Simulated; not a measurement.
CH₄NSi: several calculations on one system

### Relaxation

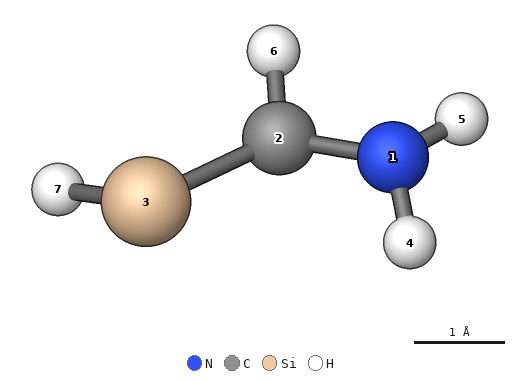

CH4NSi (multiplicity 2), before the relaxation. The picture is a ball-and-stick view, seen at a tilt.

The run was meant to prepare an end point of a later path (torsion) calculation, from a guessed geometry; whether the relaxed structure still is that end point isn't judged here.

Method: UKS B3LYP/def2-SVP.

Input file:
```yaml
crystal:
  periodic: [false, false, false]
  atoms:
    - { symbol: "N", position_ang: [-0.97994, 0.49634, -0.52197] }
    - { symbol: C, position_ang: [0.14481, 0.14219, 0.22318] }
    - { symbol: Si, position_ang: [1.3349, -1.10053, -0.3701] }
    - { symbol: H, position_ang: [-1.48292, -0.28139, -0.92304] }
    - { symbol: H, position_ang: [-1.58611, 1.18883, -0.10835] }
    - { symbol: H, position_ang: [0.50612, 0.98107, 0.81538] }
    - { symbol: H, position_ang: [2.06313, -1.4265, 0.8849] }
magnetization:
  spin_polarized: true
  initial_magnetization: 1
basis:
  gaussian: { orbitals: def2-SVP }
hamiltonian:
  xc: b3lyp
relax:
  f_tol: 0.015
  max_steps: 40
output:
  orbitals: {}
```

Run as
```bash
dft run input.yaml --threads 1 --pin off --max-ram 2048MiB --backend cpu --events-out ev --progress --plain --runs-dir out
```

Predict the outcome.

Si3 moves most after the best rigid fit: 0.40 Å. By element the largest moves are Si 0.40 Å, H 0.40 Å, N 0.15 Å, C 0.04 Å. Near-neighbour distances that change, for instance: C2–Si3 1.820 → 1.873 Å, N1–C2 1.395 → 1.346 Å, Si3–H7 1.487 → 1.532 Å, C2–H6 1.089 → 1.099 Å. Among the angles between lasting bonds that change: C2–Si3–H7 101.2° → 92.8°, C2–N1–H5 116.1° → 123.1°, Si3–C2–H6 119.1° → 124.6°. The energy falls by 30.4 kJ/mol in 8 accepted moves (9 points after the start). Largest force component: 1.3 eV/Å at the start, 0.0028 eV/Å at the end. The line search rejected the trial step at point 4 of the run, counted from 0. Cost: 33 s on 1 thread of Arm Neoverse V1, with other jobs on the host, peak memory 0.15 GiB.

History of the run:

| step | E − E(0), kJ/mol | largest force component, eV/Å | note |
| --- | --- | --- | --- |
| 0 | 0.00 | 1.3046 |  |
| 1 | -14.56 | 1.1734 |  |
| 2 | -20.25 | 1.0806 |  |
| 3 | -24.77 | 0.6643 |  |
| 4 | -20.49 | 0.6207 | rejected |
| 5 | -29.29 | 0.5223 |  |
| 6 | -29.80 | 0.1116 |  |
| 7 | -30.36 | 0.0749 |  |
| 8 | -30.38 | 0.0313 |  |
| 9 | -30.39 | 0.0028 |  |

Final geometry:

```xyz
7

N    -1.0185    0.4369   -0.3880
C     0.1537    0.1189    0.1912
Si    1.1245   -1.4216   -0.2462
H    -1.4173   -0.1713   -1.0996
H    -1.5451    1.2711   -0.1520
H     0.4652    0.8615    0.9392
H     2.2375   -1.0954    0.7554
```

After the run, drawn alike:

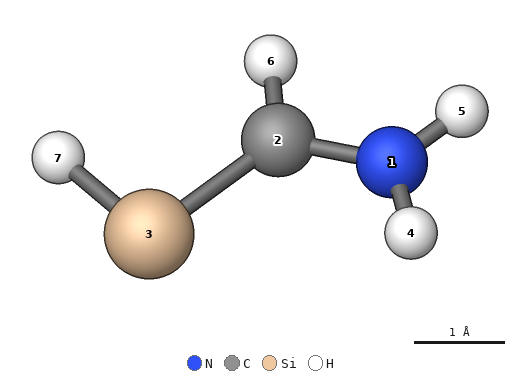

### Relaxation

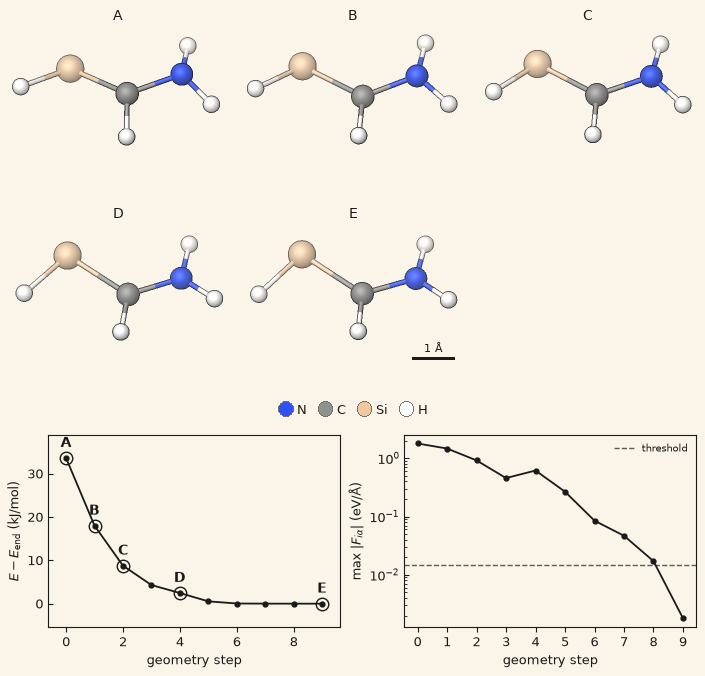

Frames of a relaxation of CH₄NSi (multiplicity 2), marked on the history of the run. Style: ball-and-stick. Shown at a tilt.

The run was meant to prepare an end point of a later path (torsion) calculation, from a guessed geometry; whether the relaxed structure still is that end point isn't judged here.

Computed with UKS B3LYP/def2-SVP. (collinear spin; force threshold 0.015 eV/Å; at most 40 steps)

**Describe the path.**

The energy falls by 33.6 kJ/mol in 9 geometry steps. The largest force component goes from 1.8 to 0.0018 eV/Å. The largest move after the best rigid fit is that of the Si atom, 0.34 Å. Largest moves by element: Si 0.34 Å, N 0.25 Å, H 0.24 Å, C 0.18 Å. Some distances before and after: C–Si 1.820 → 1.873 Å, C–N 1.395 → 1.346 Å, H–Si 1.487 → 1.533 Å, C–H 1.089 → 1.099 Å. Among the angles between lasting bonds that change: C–Si–H 101.2° → 92.8°, C–N–H 114.7° → 123.1°, Si–C–H 119.1° → 124.6°. Cost: 32 s on 1 thread of Arm Neoverse V1, on a shared host, peak memory 0.15 GiB. From step 0 to 1: the C atom moves most (0.20 Å), energy −15.6 kJ/mol. From step 1 to 2: an H atom moves most (0.11 Å), energy −9.23 kJ/mol. From step 2 to 4: the Si atom moves most (0.20 Å), energy −6.30 kJ/mol. From step 4 to 9: an H atom moves most (0.06 Å), energy −2.46 kJ/mol.

```json
{"step": "0", "E − E(0), kJ/mol": "0.00", "largest force component, eV/Å": "1.7892"}
{"step": "1", "E − E(0), kJ/mol": "-15.62", "largest force component, eV/Å": "1.4662"}
{"step": "2", "E − E(0), kJ/mol": "-24.85", "largest force component, eV/Å": "0.9177"}
{"step": "3", "E − E(0), kJ/mol": "-29.31", "largest force component, eV/Å": "0.4566"}
{"step": "4", "E − E(0), kJ/mol": "-31.14", "largest force component, eV/Å": "0.6151"}
{"step": "5", "E − E(0), kJ/mol": "-33.07", "largest force component, eV/Å": "0.2664"}
{"step": "6", "E − E(0), kJ/mol": "-33.56", "largest force component, eV/Å": "0.0849"}
{"step": "7", "E − E(0), kJ/mol": "-33.59", "largest force component, eV/Å": "0.0467"}
{"step": "8", "E − E(0), kJ/mol": "-33.60", "largest force component, eV/Å": "0.0172"}
{"step": "9", "E − E(0), kJ/mol": "-33.60", "largest force component, eV/Å": "0.0018"}
```

### Path

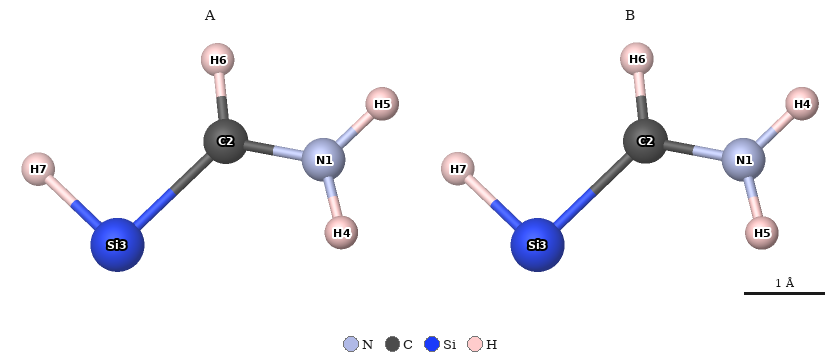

The two relaxed end points of a path for CH$_{4}$NSi (multiplicity 2). The picture is a ball-and-stick view, seen at a tilt.

All numbers below come from UKS B3LYP/def2-SVP.

Input
```yaml
crystal:
  periodic: [false, false, false]
  atoms:
    - { symbol: "N", position_ang: [-1.018632, 0.43621, -0.388418] }
    - { symbol: C, position_ang: [0.150419, 0.115725, 0.195662] }
    - { symbol: Si, position_ang: [1.141214, -1.404236, -0.268228] }
    - { symbol: H, position_ang: [-1.403736, -0.158329, -1.118709] }
    - { symbol: H, position_ang: [-1.556043, 1.259253, -0.138024] }
    - { symbol: H, position_ang: [0.446586, 0.842941, 0.964725] }
    - { symbol: H, position_ang: [2.240182, -1.091553, 0.752991] }
magnetization:
  spin_polarized: true
  initial_magnetization: 1
basis:
  gaussian: { orbitals: def2-SVP }
hamiltonian:
  xc: b3lyp
neb:
  order_check: false
  images: 5
  f_tol: 0.05
  max_iterations: 60
  initial_path: idpp
  final_atoms:
    - { symbol: "N", position_ang: [-1.01851462, 0.43625433, -0.38847544] }
    - { symbol: C, position_ang: [0.15052343, 0.11554914, 0.19555795] }
    - { symbol: Si, position_ang: [1.14126487, -1.40449171, -0.26846342] }
    - { symbol: H, position_ang: [-1.55580872, 1.25930422, -0.13774286] }
    - { symbol: H, position_ang: [-1.40411745, -0.15809304, -1.11863857] }
    - { symbol: H, position_ang: [0.44651502, 0.84291174, 0.96457409] }
    - { symbol: H, position_ang: [2.24012747, -1.09142369, 0.75318726] }
```

Launched with:
```bash
dft run input.yaml --threads 1 --pin off --max-ram 2048MiB --backend cpu --events-out ev --progress --plain --runs-dir out
```

Q: Predict the minimum-energy path and its barrier.

A: The two ends have the same energy, and the highest point, image 3, lies 25.0 kcal/mol above the start. The motion is a rotation about the N1–C2 bond by about 180°. No bond forms or breaks between the ends. Bond angles that change up to the highest image, for instance: C2–Si3–H7 92.8° → 112.0°, Si3–C2–H6 124.6° → 106.2°. The band converged in 11 iterations. The largest component of the band force went from 2.1 to 0.039 eV/Å. The climbing image converged on the top of the path. Its vibrational analysis gives one imaginary mode (856i cm⁻¹), as a transition state must have.

Energies of the converged images:

```csv
image,path (Å),E (kcal/mol)
0,0.00,0.0
1,0.57,4.0
2,1.15,15.3
3,1.72,25.0
4,2.29,15.1
5,2.86,3.9
6,3.42,0.0
```

The geometry at the top of the path:

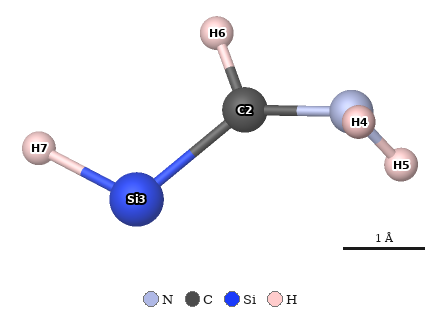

The run took 2.9 min on 1 thread of Arm Neoverse V1, on a shared host, peak memory 0.16 GiB.
